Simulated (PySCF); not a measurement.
# C3H8BNO: core binding energies at several levels of theory, part 2 of 4

PySCF 2.14.0. Atoms count from 0. Earlier steps stand in the parts before.

## Step 4: X-ray photoelectron lines: PBE0, X2C

What the job is given:

```
{"job": {"kind": "xps", "xc": "PBE0"}, "charge": 0, "multiplicity": 1}
C      1.820980     1.308615     0.440671
C      0.658153     0.676346     0.233007
C      0.510291    -0.828314     0.125526
N     -0.746528    -0.985393    -0.630051
B     -1.628802     0.288398    -0.068946
O     -0.530275     1.253590     0.084212
H      2.750505     0.743774     0.513621
H      1.847420     2.392978     0.551904
H      1.364129    -1.329400    -0.350829
H      0.347930    -1.266498     1.122734
H     -1.205359    -1.881286    -0.472644
H     -0.586943    -0.880636    -1.633608
H     -2.445957     0.609701    -0.914695
H     -2.108433    -0.110247     0.989873
```

With the program's defaults for keys left out, this is: delta-SCF UKS PBE0, pcX-2 on the ionised atom, pcseg-1 elsewhere, spin-free X2C.

What it wrote:

```text
ground state, core basis on atom 0 (C), 155 functions
  cycle   1  E = -273.65319079  |g| = 6.33e-01
  cycle   2  E = -273.56659307  |g| = 9.45e-01
  cycle   3  E = -273.74318428  |g| = 1.38e-01
  cycle   4  E = -273.74654985  |g| = 5.89e-02
  cycle   5  E = -273.74728759  |g| = 2.04e-02
  cycle   6  E = -273.74739448  |g| = 3.70e-03
  cycle   7  E = -273.74739703  |g| = 7.19e-04
  cycle   8  E = -273.74739764  |g| = 1.85e-04
  E(ground) = -273.74762958 Eh
hole in C 1s of atom 0
  cycle   1  E = -262.55742893  |g| = 1.52e+00
  cycle   2  E = -262.03532574  |g| = 1.71e+00
  cycle   3  E = -263.04538850  |g| = 4.54e-01
  cycle   4  E = -263.08543328  |g| = 3.44e-01
  cycle   5  E = -263.13028995  |g| = 4.12e-02
  cycle   6  E = -263.13091959  |g| = 1.43e-02
  cycle   7  E = -263.13102842  |g| = 3.38e-03
  cycle   8  E = -263.13103908  |g| = 1.79e-03
  cycle   9  E = -263.13104355  |g| = 7.65e-04
  cycle  10  E = -263.13104423  |g| = 3.84e-04
  E(ion) = -263.13129908 Eh   <S^2> = 0.7687   hole on atom = 1.000   binding energy = 288.885 eV
ground state, core basis on atom 1 (C), 155 functions
  cycle   1  E = -273.75181539  |g| = 6.25e-02
  cycle   2  E = -273.75162254  |g| = 3.85e-02
  cycle   3  E = -273.75175577  |g| = 2.95e-02
  cycle   4  E = -273.75196377  |g| = 5.08e-03
  cycle   5  E = -273.75196884  |g| = 6.15e-04
  cycle   6  E = -273.75196824  |g| = 1.50e-04
  E(ground) = -273.75216667 Eh
hole in C 1s of atom 1
  cycle   1  E = -262.47556199  |g| = 1.52e+00
  cycle   2  E = -261.72370235  |g| = 1.92e+00
  cycle   3  E = -262.97401385  |g| = 3.82e-01
  cycle   4  E = -263.01122513  |g| = 2.29e-01
  cycle   5  E = -263.03540106  |g| = 8.92e-02
  cycle   6  E = -263.03864486  |g| = 2.06e-02
  cycle   7  E = -263.03892171  |g| = 6.14e-03
  cycle   8  E = -263.03904991  |g| = 4.61e-03
  cycle   9  E = -263.03917325  |g| = 3.16e-03
  cycle  10  E = -263.03926655  |g| = 1.62e-03
  cycle  11  E = -263.03927541  |g| = 8.50e-04
  cycle  12  E = -263.03927700  |g| = 2.71e-04
  E(ion) = -263.03946594 Eh   <S^2> = 0.8184   hole on atom = 1.000   binding energy = 291.507 eV
ground state, core basis on atom 2 (C), 155 functions
  cycle   1  E = -273.74770494  |g| = 6.03e-02
  cycle   2  E = -273.74769328  |g| = 2.17e-02
  cycle   3  E = -273.74772916  |g| = 1.75e-02
  cycle   4  E = -273.74779761  |g| = 2.83e-03
  cycle   5  E = -273.74780072  |g| = 4.08e-04
  E(ground) = -273.74801634 Eh
hole in C 1s of atom 2
  cycle   1  E = -262.45781384  |g| = 1.52e+00
  cycle   2  E = -260.84913353  |g| = 2.29e+00
  cycle   3  E = -262.84273555  |g| = 6.13e-01
  cycle   4  E = -262.97555161  |g| = 3.00e-01
  cycle   5  E = -263.00790514  |g| = 7.27e-02
  cycle   6  E = -263.00937159  |g| = 3.94e-02
  cycle   7  E = -263.01006339  |g| = 8.91e-03
  cycle   8  E = -263.01010684  |g| = 2.83e-03
  cycle   9  E = -263.01011359  |g| = 1.41e-03
  cycle  10  E = -263.01011496  |g| = 6.56e-04
  cycle  11  E = -263.01011617  |g| = 2.20e-04
  E(ion) = -263.01035321 Eh   <S^2> = 0.7639   hole on atom = 1.000   binding energy = 292.187 eV
ground state, core basis on atom 3 (N), 155 functions
  cycle   1  E = -273.75795448  |g| = 7.40e-02
  cycle   2  E = -273.75790271  |g| = 2.62e-02
  cycle   3  E = -273.75790769  |g| = 2.58e-02
  cycle   4  E = -273.75804030  |g| = 1.76e-03
  cycle   5  E = -273.75804015  |g| = 3.87e-04
  E(ground) = -273.75826671 Eh
hole in N 1s of atom 3
  cycle   1  E = -258.10388692  |g| = 1.87e+00
  cycle   2  E = -256.12941604  |g| = 2.44e+00
  cycle   3  E = -258.53766913  |g| = 6.99e-01
  cycle   4  E = -258.77096684  |g| = 2.16e-01
  cycle   5  E = -258.78774834  |g| = 1.02e-01
  cycle   6  E = -258.79107954  |g| = 3.75e-02
  cycle   7  E = -258.79165506  |g| = 8.00e-03
  cycle   8  E = -258.79167609  |g| = 4.84e-03
  cycle   9  E = -258.79168825  |g| = 1.28e-03
  cycle  10  E = -258.79168877  |g| = 5.43e-04
  cycle  11  E = -258.79168939  |g| = 1.80e-04
  E(ion) = -258.79194018 Eh   <S^2> = 0.7612   hole on atom = 1.000   binding energy = 407.254 eV
ground state, core basis on atom 4 (B), 155 functions
  cycle   1  E = -273.74251588  |g| = 5.16e-02
  cycle   2  E = -273.74245471  |g| = 3.24e-02
  cycle   3  E = -273.74261434  |g| = 1.69e-02
  cycle   4  E = -273.74267148  |g| = 3.07e-03
  cycle   5  E = -273.74267287  |g| = 7.59e-04
  cycle   6  E = -273.74267397  |g| = 1.34e-04
  E(ground) = -273.74296888 Eh
hole in B 1s of atom 4
  cycle   1  E = -266.16307835  |g| = 1.18e+00
  cycle   2  E = -265.37639873  |g| = 1.59e+00
  cycle   3  E = -266.50405134  |g| = 3.73e-01
  cycle   4  E = -266.56359644  |g| = 1.72e-01
  cycle   5  E = -266.57670662  |g| = 5.77e-02
  cycle   6  E = -266.57805271  |g| = 2.20e-02
  cycle   7  E = -266.57828674  |g| = 6.51e-03
  cycle   8  E = -266.57830575  |g| = 2.78e-03
  cycle   9  E = -266.57831106  |g| = 8.42e-04
  cycle  10  E = -266.57831205  |g| = 5.11e-04
  cycle  11  E = -266.57831234  |g| = 2.04e-04
  E(ion) = -266.57856132 Eh   <S^2> = 0.7642   hole on atom = 1.000   binding energy = 194.953 eV
ground state, core basis on atom 5 (O), 155 functions
  cycle   1  E = -273.77564639  |g| = 9.19e-02
  cycle   2  E = -273.77533167  |g| = 4.94e-02
  cycle   3  E = -273.77523568  |g| = 5.37e-02
  cycle   4  E = -273.77581047  |g| = 3.29e-03
  cycle   5  E = -273.77581301  |g| = 6.86e-04
  cycle   6  E = -273.77581411  |g| = 2.01e-04
  E(ground) = -273.77590269 Eh
hole in O 1s of atom 5
  cycle   1  E = -253.21391315  |g| = 2.24e+00
  cycle   2  E = -252.82681515  |g| = 2.15e+00
  cycle   3  E = -253.96366128  |g| = 4.35e-01
  cycle   4  E = -253.98835083  |g| = 3.29e-01
  cycle   5  E = -254.04354596  |g| = 4.13e-02
  cycle   6  E = -254.04414773  |g| = 1.24e-02
  cycle   7  E = -254.04422413  |g| = 2.19e-03
  cycle   8  E = -254.04422671  |g| = 1.18e-03
  cycle   9  E = -254.04422699  |g| = 3.89e-04
  E(ion) = -254.04452480 Eh   <S^2> = 0.7581   hole on atom = 1.000   binding energy = 536.918 eV
```

Wall time 61 s (1 thread of Arm Neoverse V1, shared host); peak memory 0.67 GiB.

The holes in one table. −ε is the ground-state orbital energy:

| hole | stands for | environment | ΔSCF (eV) | −ε (eV) | ⟨S²⟩ |
| --- | --- | --- | --- | --- | --- |
| C1s on C0 | C0 | β carbon of an enol-ether or enamine type C=C | 288.89 | 277.5 | 0.769 |
| C1s on C1 | C1 | alkene carbon bearing oxygen | 291.51 | 279.9 | 0.818 |
| C1s on C2 | C2 | allylic sp3 CH2 bonded to N | 292.19 | 280.2 | 0.764 |
| N1s on N3 | N3 | donor nitrogen of a Lewis adduct | 407.25 | 394.1 | 0.761 |
| B1s on B4 | B4 | boron bonded to N, O, 2 H, in a 5-membered ring | 194.95 | 184.2 | 0.764 |
| O1s on O5 | O5 | oxygen bonded to C, B, in a 5-membered ring | 536.92 | 522.7 | 0.758 |

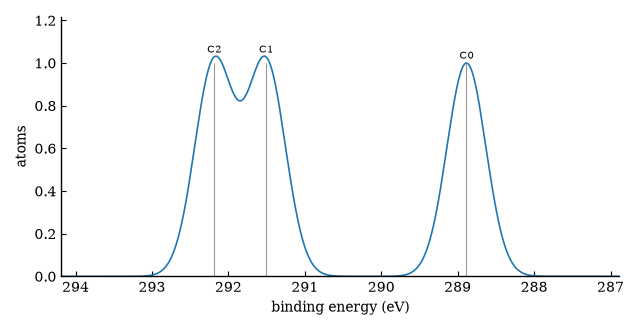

The C1s photoelectron lines, weighted by the number of atoms. Lines are broadened to a width of 0.60 eV (Gaussian).

## Step 5: X-ray photoelectron lines: PBE, X2C

Settings changed since step 4:

```diff
@@ -1,2 +1,2 @@
-{"job": {"kind": "xps", "xc": "PBE0"}, "charge": 0, "multiplicity": 1}
+{"job": {"kind": "xps", "xc": "PBE"}, "charge": 0, "multiplicity": 1}
 C      1.820980     1.308615     0.440671
```

Method: delta-SCF UKS PBE, pcX-2 on the ionised atom, pcseg-1 elsewhere, spin-free X2C.

What it wrote:

```text
ground state, core basis on atom 0 (C), 155 functions
  cycle   1  E = -273.59304867  |g| = 7.35e-01
  cycle   2  E = -273.09551571  |g| = 1.66e+00
  cycle   3  E = -273.69091575  |g| = 3.76e-01
  cycle   4  E = -273.71851719  |g| = 1.63e-01
  cycle   5  E = -273.72404250  |g| = 7.40e-02
  cycle   6  E = -273.72552232  |g| = 1.34e-02
  cycle   7  E = -273.72556552  |g| = 3.46e-03
  cycle   8  E = -273.72556865  |g| = 8.93e-04
  cycle   9  E = -273.72556790  |g| = 2.33e-04
  E(ground) = -273.72585464 Eh
hole in C 1s of atom 0
  cycle   1  E = -262.54988105  |g| = 1.53e+00
  cycle   2  E = -261.16397820  |g| = 2.18e+00
  cycle   3  E = -262.93148799  |g| = 6.40e-01
  cycle   4  E = -262.96539992  |g| = 6.33e-01
  cycle   5  E = -263.11850737  |g| = 1.08e-01
  cycle   6  E = -263.12232227  |g| = 5.86e-02
  cycle   7  E = -263.12378437  |g| = 1.25e-02
  cycle   8  E = -263.12385433  |g| = 3.68e-03
  cycle   9  E = -263.12386112  |g| = 8.04e-04
  cycle  10  E = -263.12386178  |g| = 3.28e-04
  E(ion) = -263.12417900 Eh   <S^2> = 0.7640   hole on atom = 1.000   binding energy = 288.486 eV
ground state, core basis on atom 1 (C), 155 functions
  cycle   1  E = -273.72897320  |g| = 7.73e-02
  cycle   2  E = -273.72817047  |g| = 6.43e-02
  cycle   3  E = -273.72822126  |g| = 6.06e-02
  cycle   4  E = -273.72908714  |g| = 2.12e-02
  cycle   5  E = -273.72919185  |g| = 2.42e-03
  cycle   6  E = -273.72919361  |g| = 4.95e-04
  E(ground) = -273.72945039 Eh
hole in C 1s of atom 1
  cycle   1  E = -262.47126314  |g| = 1.54e+00
  cycle   2  E = -259.91507407  |g| = 2.72e+00
  cycle   3  E = -262.82637307  |g| = 5.51e-01
  cycle   4  E = -262.46595828  |g| = 1.00e+00
  cycle   5  E = -263.00439794  |g| = 2.79e-01
  cycle   6  E = -263.03292734  |g| = 7.43e-02
  cycle   7  E = -263.03471092  |g| = 3.20e-02
  cycle   8  E = -263.03521020  |g| = 6.22e-03
  cycle   9  E = -263.03523370  |g| = 2.76e-03
  cycle  10  E = -263.03524056  |g| = 1.31e-03
  cycle  11  E = -263.03524340  |g| = 7.01e-04
  cycle  12  E = -263.03524536  |g| = 3.97e-04
  E(ion) = -263.03548920 Eh   <S^2> = 0.7748   hole on atom = 1.000   binding energy = 290.998 eV
ground state, core basis on atom 2 (C), 155 functions
  cycle   1  E = -273.72544714  |g| = 7.41e-02
  cycle   2  E = -273.72533349  |g| = 3.09e-02
  cycle   3  E = -273.72531272  |g| = 3.21e-02
  cycle   4  E = -273.72554769  |g| = 3.55e-03
  cycle   5  E = -273.72555080  |g| = 1.46e-03
  cycle   6  E = -273.72554966  |g| = 4.29e-04
  E(ground) = -273.72580126 Eh
hole in C 1s of atom 2
  cycle   1  E = -262.45104190  |g| = 1.53e+00
  cycle   2  E = -259.28183395  |g| = 2.90e+00
  cycle   3  E = -262.64038462  |g| = 9.06e-01
  cycle   4  E = -262.91634948  |g| = 4.83e-01
  cycle   5  E = -262.99373426  |g| = 1.58e-01
  cycle   6  E = -262.99517108  |g| = 1.42e-01
  cycle   7  E = -263.00516560  |g| = 2.19e-02
  cycle   8  E = -263.00542175  |g| = 6.30e-03
  cycle   9  E = -263.00543771  |g| = 2.88e-03
  cycle  10  E = -263.00544143  |g| = 5.66e-04
  cycle  11  E = -263.00544174  |g| = 2.39e-04
  E(ion) = -263.00572242 Eh   <S^2> = 0.7615   hole on atom = 1.000   binding energy = 291.708 eV
ground state, core basis on atom 3 (N), 155 functions
  cycle   1  E = -273.73558482  |g| = 9.22e-02
  cycle   2  E = -273.73532284  |g| = 4.33e-02
  cycle   3  E = -273.73509864  |g| = 5.45e-02
  cycle   4  E = -273.73567076  |g| = 1.01e-02
  cycle   5  E = -273.73569635  |g| = 8.50e-04
  cycle   6  E = -273.73569630  |g| = 2.83e-04
  E(ground) = -273.73595733 Eh
hole in N 1s of atom 3
  cycle   1  E = -258.09506674  |g| = 1.88e+00
  cycle   2  E = -254.82955748  |g| = 3.05e+00
  cycle   3  E = -258.43988444  |g| = 7.97e-01
  cycle   4  E = -258.66259891  |g| = 5.03e-01
  cycle   5  E = -258.76609215  |g| = 1.95e-01
  cycle   6  E = -258.77976331  |g| = 8.22e-02
  cycle   7  E = -258.78267982  |g| = 3.65e-02
  cycle   8  E = -258.78326976  |g| = 1.29e-02
  cycle   9  E = -258.78334206  |g| = 2.73e-03
  cycle  10  E = -258.78334619  |g| = 6.38e-04
  cycle  11  E = -258.78334671  |g| = 2.00e-04
  E(ion) = -258.78363408 Eh   <S^2> = 0.7591   hole on atom = 1.000   binding energy = 406.873 eV
ground state, core basis on atom 4 (B), 155 functions
  cycle   1  E = -273.72067851  |g| = 6.14e-02
  cycle   2  E = -273.72043843  |g| = 4.37e-02
  cycle   3  E = -273.72062795  |g| = 3.19e-02
  cycle   4  E = -273.72082451  |g| = 9.96e-03
  cycle   5  E = -273.72084433  |g| = 2.77e-03
  cycle   6  E = -273.72084546  |g| = 4.69e-04
  E(ground) = -273.72123969 Eh
hole in B 1s of atom 4
  cycle   1  E = -266.15104753  |g| = 1.19e+00
  cycle   2  E = -263.60980632  |g| = 2.31e+00
  cycle   3  E = -266.35226213  |g| = 6.39e-01
  cycle   4  E = -266.51485731  |g| = 3.40e-01
  cycle   5  E = -266.55521364  |g| = 1.81e-01
  cycle   6  E = -266.56627928  |g| = 9.20e-02
  cycle   7  E = -266.57031566  |g| = 2.75e-02
  cycle   8  E = -266.57068139  |g| = 2.92e-03
  cycle   9  E = -266.57068489  |g| = 1.42e-03
  cycle  10  E = -266.57068575  |g| = 6.14e-04
  cycle  11  E = -266.57068650  |g| = 1.76e-04
  E(ion) = -266.57101310 Eh   <S^2> = 0.7624   hole on atom = 1.000   binding energy = 194.568 eV
ground state, core basis on atom 5 (O), 155 functions
  cycle   1  E = -273.75251079  |g| = 1.16e-01
  cycle   2  E = -273.75063097  |g| = 1.01e-01
  cycle   3  E = -273.74988496  |g| = 1.15e-01
  cycle   4  E = -273.75276042  |g| = 1.46e-02
  cycle   5  E = -273.75281567  |g| = 2.72e-03
  cycle   6  E = -273.75281771  |g| = 7.35e-04
  cycle   7  E = -273.75281821  |g| = 1.40e-04
  E(ground) = -273.75290455 Eh
hole in O 1s of atom 5
  cycle   1  E = -253.19708140  |g| = 2.26e+00
  cycle   2  E = -252.06003258  |g| = 2.63e+00
  cycle   3  E = -253.75534437  |g| = 7.39e-01
  cycle   4  E = -253.77645966  |g| = 6.71e-01
  cycle   5  E = -254.02512006  |g| = 1.00e-01
  cycle   6  E = -254.02829416  |g| = 4.17e-02
  cycle   7  E = -254.02911414  |g| = 8.91e-03
  cycle   8  E = -254.02913995  |g| = 3.76e-03
  cycle   9  E = -254.02914639  |g| = 5.46e-04
  cycle  10  E = -254.02914700  |g| = 2.50e-04
  E(ion) = -254.02951342 Eh   <S^2> = 0.7565   hole on atom = 1.000   binding energy = 536.701 eV
```

Wall time 33 s (1 thread of Arm Neoverse V1, shared host); peak memory 0.57 GiB.

The holes in one table. −ε is the ground-state orbital energy:

| hole | stands for | environment | ΔSCF (eV) | −ε (eV) | ⟨S²⟩ |
| --- | --- | --- | --- | --- | --- |
| C1s on C0 | C0 | β carbon of an enol-ether or enamine type C=C | 288.49 | 268.2 | 0.764 |
| C1s on C1 | C1 | alkene carbon bearing oxygen | 291.00 | 270.5 | 0.775 |
| C1s on C2 | C2 | allylic sp3 CH2 bonded to N | 291.71 | 270.9 | 0.761 |
| N1s on N3 | N3 | donor nitrogen of a Lewis adduct | 406.87 | 383.2 | 0.759 |
| B1s on B4 | B4 | boron bonded to N, O, 2 H, in a 5-membered ring | 194.57 | 176.6 | 0.762 |
| O1s on O5 | O5 | oxygen bonded to C, B, in a 5-membered ring | 536.70 | 510.3 | 0.757 |

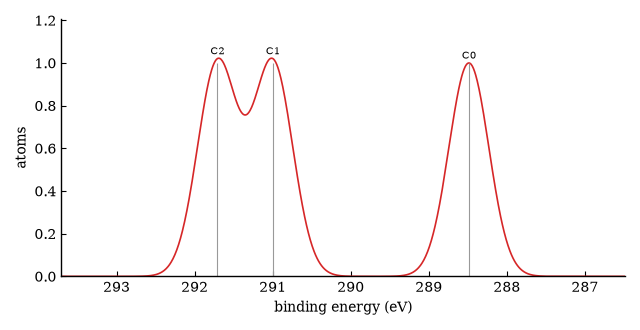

The C1s photoelectron lines, weighted by the number of atoms. Lines are broadened to a width of 0.60 eV (Gaussian).

(Continued in part 3 of 4.)
